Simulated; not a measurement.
## Single-point calculation, with input and output: CdAs2C

CdAs2C (R3m, 4 atoms in the cell), computed with independent-particle optics of PBE with spin-orbit coupling bands, plane waves, PAW.

The structure was built on a prototype by a generator; it need not be a known phase. The run did not end well. The geometry comes from this level: r2SCAN.

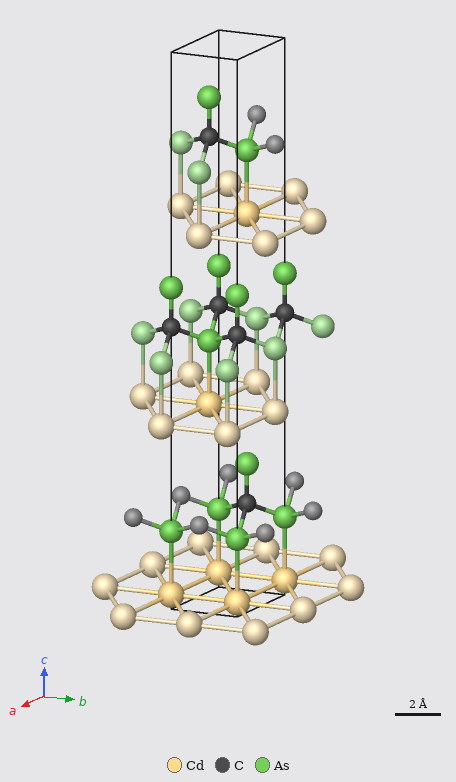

Fig. 1: The structure as given in the input (ball-and-stick view of the cell 3 times as large as that of the calculation, set on its symmetry axes, seen at an oblique angle; neighbours outside the cell are drawn fainter). An atom can appear more than once, as a periodic image.

**Outcome**

```csv
quantity,value
outcome,stopped at the time limit
space group (tolerance 0.01 Å),R3m (160)
hardware,"4 threads of Arm Neoverse V1, 24 GiB of memory available, shared host"
wall time,10 min (CPU time 24 min)
peak memory,1.3 GiB
```

The run was cut off by its time limit, so the output is incomplete.

**Input file**
```yaml
crystal:
  lattice:
    - [1.5183411176, 0.876614653, 9.2838276052]
    - [-1.5183411176, 0.876614653, 9.2838276052]
    - [0.0, -1.7532293059, 9.2838276052]
  atoms:
    - { symbol: Cd, position: [0.9735878035, -0.0264121965, -0.0264121965] }
    - { symbol: C, position: [0.493581991, 0.493581991, 0.493581991] }
    - { symbol: As, position: [0.4227695777, 0.4227695777, 0.4227695777] }
    - { symbol: As, position: [0.8600606279, 0.8600606279, 0.8600606279] }
kpoints:
  mp_grid: { grid: [6, 6, 6] }
hamiltonian:
  xc: pbe
scf:
  occupations: { method: fermi_dirac, width: 0.02 }
  n_extra_bands: 32
magnetization:
  noncollinear: true
  spin_orbit: true
output:
  optics: { e_range: [0, 12], de: 0.05, sigma: 0.1, bands: scf }
```

Launch command:
```bash
dft run input.yaml --threads 4 --pin off --max-ram 3686MiB --backend cpu --events-out ev --progress --plain --runs-dir out
```

**Output**
```
basis.fft_grid_basis auto: the FFT boxes are laid along the combinations [[1, 0, -1], [0, 1, -1], [0, 0, 1]] of the cell's own vectors, 3.037, 3.037 and 9.448 Å long. The dense box has 24×24×64 points. Along the cell's own vectors, as sized, it would have 64×64×64, 7.11 times as many. Of the 6 symmetry operations that the crystal satisfies within crystal.symmetry.tolerance (time reversal apart; of a slab, those that keep its plane) the dense box along the cell's own vectors carries 6, and the one as laid loses 4 of those. basis.fft_grid_basis: typed keeps the cell's own vectors: state it where this run's energies or levels are differenced outside the engine with another run's, or held beside a run that keeps those vectors.
scf.n_extra_bands = 32 over 54 filled bands (N_el = 54.0): the run solves 86 bands
Engine: dft, aarch64-unknown-linux-gnu
Pseudopotentials: kind: paw_fr
Pseudopotential: Cd, paw_fr, valence charge 20, recommended cutoff 420 eV (normal), Cd.paw#standard-fr
Pseudopotential: C, paw_fr, valence charge 4, recommended cutoff 420 eV (normal), C.paw#standard-fr
Pseudopotential: As, paw_fr, valence charge 15, recommended cutoff 420 eV (normal), As.paw#standard-fr
Functional definition: PBE
  parameter kappa = 0.804
  parameter beta = 0.06672455060314922
  exchange = pbe_x(kappa = kappa, mu = beta*pi^2/3)
  correlation = pbe_c(beta = beta)
non-collinear run that drives no moment, with spin-orbit: no starting moment large enough to seed its density (crystal.atoms[].spin), no starting occupations that ask for one, no magnetisation constraint and no magnetic field, so the semilocal B_xc is pinned to zero
Crystal: 4 atoms, lattice volume = 74.141 Å³
Basis set: ecut = 420 eV, 1447 PW (Γ), FFT grids on a1−a3, a2−a3, a3
Bands: 86, of which v1, the nominal top of the filled ones, is band 54 counted from 1 (53 counted from 0)
Symmetry: 6 space group operations + 6 with time reversal
Magnetic group: BNS 160.66 (UNI 1296), of the structure as read, at distance tolerance 4.2e-5 Å
k-points: 32 of 216 (time reversal used)
Projection manifold: j_resolved (fully-relativistic pseudo-atomic orbitals)
Non-local potential: Cd, projectors of the file, l = 0: 3, l = 1: 4, l = 2: 4, l = 3: 2
Non-local potential: C, projectors of the file, l = 0: 2, l = 1: 4, l = 2: 2
Non-local potential: As, projectors of the file, l = 0: 2, l = 1: 4, l = 2: 6, l = 3: 2
PAW form: soft (Blöchl's): semilocal exchange-correlation on the pseudo side does not see the compensation charge
PAW one-centre angular grid: Cd, 590 points (default); XC on 64 Gauss nodes
PAW one-centre angular grid: C, 110 points (default); XC on 64 Gauss nodes
PAW one-centre angular grid: As, 590 points (default); XC on 64 Gauss nodes
Initial density: superposition of atomic densities (chi_scale 0.1, normalization cell, long waves 91 % of neutral atoms (reshape's long-wave potential 1.91 eV rms, cloud 2.63 Å wide))
Initial wavefunctions: pseudopotential atomic-orbital guess
Functional: x = pbe(κ = 0.804, μ = 0.2195149727645171), c = pbe(β = 0.06672455060314922)
SCF iter   1: F=—  HF=-18220.341183 eV  |F-HF|=—  |Δ(HF+E_count)|=         —  Δρ=6.44e-2  dr2=8.54e0  dr2_m=0.00e0 (ungated)  ethr=3.10e-3  |M|=0.00e0 ∫|m|=0.00e0 μB  |m|>n=0.0e0 m-floor=0.0e0 τ_xc=0.0e0  β_m=0.30  ⟨swp⟩=6.0  Hψ=16027  notcnv=0  defer=556
preconditioner: auto → Resta (q_TF=auto, 2.588 Å⁻¹)  ε∞=2.7  [insulator: Δε(μ)=0.113 eV  Ē_g=16.789 eV  σ=0.020 eV  W_gap=0.70  n_scr=24 (ndim 8)  ℏωp=22.0 eV  f_vac=0.000  D(μ)=1.09/eV (n_scr^D=4)  ε∞_Penn≈2.7]
spin=Noncollinear: Resta preconditioning applied to the charge; magnetization (m_x, m_y, m_z) channels mix plain (no charge-response kernel on spin).
SCF iter   2: F=—  HF=-18218.911504 eV  |F-HF|=—  |Δ(HF+E_count)|=    1.43e0  Δρ=3.26e-2  dr2=1.18e0  dr2_m=0.00e0 (ungated)  ethr=3.10e-3  |M|=0.00e0 ∫|m|=0.00e0 μB  |m|>n=0.0e0 m-floor=0.0e0 τ_xc=0.0e0  β_m=0.37  ⟨swp⟩=2.0  Hψ=3495  notcnv=0  defer=824
preconditioner: auto → Kerker (q_TF=auto, 2.588 Å⁻¹)  [metal: Δε(μ)=0.031 eV  Ē_g=16.247 eV  σ=0.020 eV  W_gap=0.35  n_scr=24 (ndim 8)  ℏωp=22.0 eV  f_vac=0.000  D(μ)=5.16/eV (n_scr^D=58)]
spin=Noncollinear: Kerker preconditioning applied to the charge; magnetization (m_x, m_y, m_z) channels mix plain (no charge-response kernel on spin).
SCF iter   3: F=—  HF=-18218.701922 eV  |F-HF|=—  |Δ(HF+E_count)|=   2.10e-1  Δρ=1.75e-2  dr2=3.64e-1  dr2_m=0.00e0 (ungated)  ethr=2.19e-3  |M|=0.00e0 ∫|m|=0.00e0 μB  |m|>n=0.0e0 m-floor=0.0e0 τ_xc=0.0e0  β_m=0.65  ⟨swp⟩=2.0  Hψ=3229  notcnv=0  defer=836
SCF iter   4: F=—  HF=-18218.656960 eV  |F-HF|=—  |Δ(HF+E_count)|=   4.50e-2  Δρ=5.38e-3  dr2=1.36e-1  dr2_m=0.00e0 (ungated)  ethr=6.73e-4  |M|=0.00e0 ∫|m|=0.00e0 μB  |m|>n=0.0e0 m-floor=0.0e0 τ_xc=0.0e0  β_m=0.76  ⟨swp⟩=2.2  Hψ=2878  notcnv=0  defer=834
SCF iter   5: F=—  HF=-18218.644608 eV  |F-HF|=—  |Δ(HF+E_count)|=   1.24e-2  Δρ=2.10e-3  dr2=2.21e-2  dr2_m=0.00e0 (ungated)  ethr=2.51e-4  |M|=0.00e0 ∫|m|=0.00e0 μB  |m|>n=0.0e0 m-floor=0.0e0 τ_xc=0.0e0  β_m=0.78  ⟨swp⟩=2.1  Hψ=3010  notcnv=0  defer=824
SCF iter   6: F=—  HF=-18218.641740 eV  |F-HF|=—  |Δ(HF+E_count)|=   2.87e-3  Δρ=1.21e-3  dr2=5.95e-3  dr2_m=0.00e0 (ungated)  ethr=4.10e-5  |M|=0.00e0 ∫|m|=0.00e0 μB  |m|>n=0.0e0 m-floor=0.0e0 τ_xc=0.0e0  β_m=0.82  ⟨swp⟩=2.1  Hψ=3608  notcnv=0  defer=824
SCF iter   7: F=—  HF=-18218.640790 eV  |F-HF|=—  |Δ(HF+E_count)|=   9.50e-4  Δρ=5.16e-4  dr2=3.46e-4  dr2_m=0.00e0 (ungated)  ethr=1.10e-5  |M|=0.00e0 ∫|m|=0.00e0 μB  |m|>n=0.0e0 m-floor=0.0e0 τ_xc=0.0e0  β_m=0.78  ⟨swp⟩=2.2  Hψ=3915  notcnv=0  defer=824
SCF iter   8: F=—  HF=-18218.640750 eV  |F-HF|=—  |Δ(HF+E_count)|=   4.01e-5  Δρ=2.44e-4  dr2=9.41e-5  dr2_m=0.00e0 (ungated)  ethr=6.40e-7  |M|=0.00e0 ∫|m|=0.00e0 μB  |m|>n=0.0e0 m-floor=0.0e0 τ_xc=0.0e0  β_m=0.89  ⟨swp⟩=2.0  Hψ=3387  notcnv=0  defer=824
SCF iter   9: F=—  HF=-18218.640758 eV  |F-HF|=—  |Δ(HF+E_count)|=   8.66e-6  Δρ=7.65e-5  dr2=2.79e-5  dr2_m=0.00e0 (ungated)  ethr=1.74e-7  |M|=0.00e0 ∫|m|=0.00e0 μB  |m|>n=0.0e0 m-floor=0.0e0 τ_xc=0.0e0  β_m=0.92  ⟨swp⟩=2.2  Hψ=2855  notcnv=0  defer=824
SCF iter  10: F=—  HF=-18218.640746 eV  |F-HF|=—  |Δ(HF+E_count)|=   1.27e-5  Δρ=3.21e-5  dr2=3.32e-6  dr2_m=0.00e0 (ungated)  ethr=5.17e-8  |M|=0.00e0 ∫|m|=0.00e0 μB  |m|>n=0.0e0 m-floor=0.0e0 τ_xc=0.0e0  β_m=0.92  ⟨swp⟩=2.0  Hψ=3094  notcnv=0  defer=824
SCF iter  11: F=—  HF=-18218.640745 eV  |F-HF|=—  |Δ(HF+E_count)|=   3.72e-7  Δρ=1.76e-5  dr2=9.52e-7  dr2_m=0.00e0 (ungated)  ethr=6.14e-9  |M|=0.00e0 ∫|m|=0.00e0 μB  |m|>n=0.0e0 m-floor=0.0e0 τ_xc=0.0e0  β_m=0.85  ⟨swp⟩=2.0  Hψ=3286  notcnv=0  defer=824
SCF iter  12: F=—  HF=-18218.640745 eV  |F-HF|=—  |Δ(HF+E_count)|=   1.86e-7  Δρ=7.31e-6  dr2=8.71e-8  dr2_m=0.00e0 (ungated)  ethr=1.76e-9  |M|=0.00e0 ∫|m|=0.00e0 μB  |m|>n=0.0e0 m-floor=0.0e0 τ_xc=0.0e0  β_m=0.92  ⟨swp⟩=2.0  Hψ=3171  notcnv=0  defer=824
SCF iter  13: F=—  HF=-18218.640745 eV  |F-HF|=—  |Δ(HF+E_count)|=   8.60e-9  Δρ=2.48e-6  dr2=1.19e-8  dr2_m=0.00e0 (ungated)  ethr=1.61e-10  |M|=0.00e0 ∫|m|=0.00e0 μB  |m|>n=0.0e0 m-floor=0.0e0 τ_xc=0.0e0  β_m=0.96  ⟨swp⟩=2.0  Hψ=3170  notcnv=0  defer=824
SCF iter  14: F=—  HF=-18218.640745 eV  |F-HF|=—  |Δ(HF+E_count)|=   1.39e-9  Δρ=8.21e-7  dr2=1.60e-9  dr2_m=0.00e0 (ungated)  ethr=2.21e-11  |M|=0.00e0 ∫|m|=0.00e0 μB  |m|>n=0.0e0 m-floor=0.0e0 τ_xc=0.0e0  β_m=0.98  ⟨swp⟩=2.2  Hψ=2423  notcnv=0  defer=824
SCF iter  15: F=—  HF=-18218.640745 eV  |F-HF|=—  |Δ(HF+E_count)|=  4.73e-11  Δρ=4.01e-7  dr2=3.68e-10  dr2_m=0.00e0 (ungated)  ethr=2.97e-12  |M|=0.00e0 ∫|m|=0.00e0 μB  |m|>n=0.0e0 m-floor=0.0e0 τ_xc=0.0e0  β_m=0.99  ⟨swp⟩=2.0  Hψ=2346  notcnv=0  defer=824
SCF iter  16: F=—  HF=-18218.640745 eV  |F-HF|=—  |Δ(HF+E_count)|=  3.64e-12  Δρ=2.14e-7  dr2=1.00e-10  dr2_m=0.00e0 (ungated)  ethr=1.00e-12  |M|=0.00e0 ∫|m|=0.00e0 μB  |m|>n=0.0e0 m-floor=0.0e0 τ_xc=0.0e0  β_m=0.93  ⟨swp⟩=2.1  Hψ=2742  notcnv=0  defer=824
SCF iter  17: F=—  HF=-18218.640745 eV  |F-HF|=—  |Δ(HF+E_count)|=  1.46e-11  Δρ=9.58e-8  dr2=2.86e-11  dr2_m=0.00e0 (ungated)  ethr=1.00e-12  |M|=0.00e0 ∫|m|=0.00e0 μB  |m|>n=0.0e0 m-floor=0.0e0 τ_xc=0.0e0  β_m=0.85  ⟨swp⟩=1.1  Hψ=2016  notcnv=0  defer=824
SCF iter  18: F=-18218.640745 eV  HF=-18218.640745 eV  |F-HF|=7.28e-12  |Δ(HF+E_count)|=    0.00e0  Δρ=5.71e-8  dr2=8.52e-12  dr2_m=0.00e0 (ungated)  ethr=1.00e-12  |M|=0.00e0 ∫|m|=0.00e0 μB  |m|>n=0.0e0 m-floor=0.0e0 τ_xc=0.0e0  ⟨swp⟩=10.8  Hψ=13140  notcnv=0
SCF 1 converged in 18 iterations: F = -18218.640745 eV  dr2 = 8.52e-12
  greatest PAW one-centre occupation: 1.000 electrons in one spin orbital (limit 2), on the Cd atom at site 0 (counted from 0), in its partial waves of l = 0
```

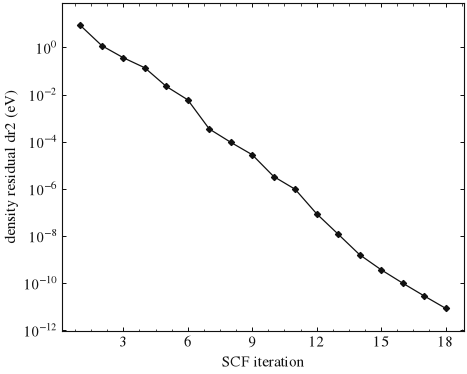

Fig. 2: Convergence of the self-consistent field: density residual dr2 against the SCF iteration. The run ended after 18 iterations.

```
Optics k sum: 0 of 32 k-points
Optics k sum: 2 of 32 k-points
Optics k sum: 4 of 32 k-points
Optics k sum: 5 of 32 k-points
Optics k sum: 7 of 32 k-points
Optics k sum: 8 of 32 k-points
Optics k sum: 10 of 32 k-points
Optics k sum: 12 of 32 k-points
Optics k sum: 13 of 32 k-points
Optics k sum: 15 of 32 k-points
Optics k sum: 16 of 32 k-points
Optics k sum: 18 of 32 k-points
Optics k sum: 20 of 32 k-points
Optics k sum: 21 of 32 k-points
Optics k sum: 23 of 32 k-points
Optics k sum: 24 of 32 k-points
Optics k sum: 26 of 32 k-points
Optics k sum: 28 of 32 k-points
Optics k sum: 29 of 32 k-points
Optics k sum: 31 of 32 k-points
Optics k sum: 32 of 32 k-points
Optics k sum: 0 of 32 k-points
Optics k sum: 2 of 32 k-points
Optics k sum: 4 of 32 k-points
Optics k sum: 5 of 32 k-points
Optics k sum: 7 of 32 k-points
Optics k sum: 8 of 32 k-points
Optics k sum: 10 of 32 k-points
Optics k sum: 12 of 32 k-points
Optics k sum: 13 of 32 k-points
Optics k sum: 15 of 32 k-points
Optics k sum: 16 of 32 k-points
Optics k sum: 18 of 32 k-points
Optics k sum: 20 of 32 k-points
Optics k sum: 21 of 32 k-points
Optics k sum: 23 of 32 k-points
Optics k sum: 24 of 32 k-points
Optics k sum: 26 of 32 k-points
Optics k sum: 28 of 32 k-points
Optics k sum: 29 of 32 k-points
Optics k sum: 31 of 32 k-points
Optics k sum: 32 of 32 k-points
Optics k sum: 0 of 32 k-points
Optics k sum: 2 of 32 k-points
Optics k sum: 4 of 32 k-points
Optics k sum: 5 of 32 k-points
Optics k sum: 7 of 32 k-points
Optics k sum: 8 of 32 k-points
Optics k sum: 10 of 32 k-points
Optics k sum: 12 of 32 k-points
Optics k sum: 13 of 32 k-points
Optics k sum: 15 of 32 k-points
Optics k sum: 16 of 32 k-points
```
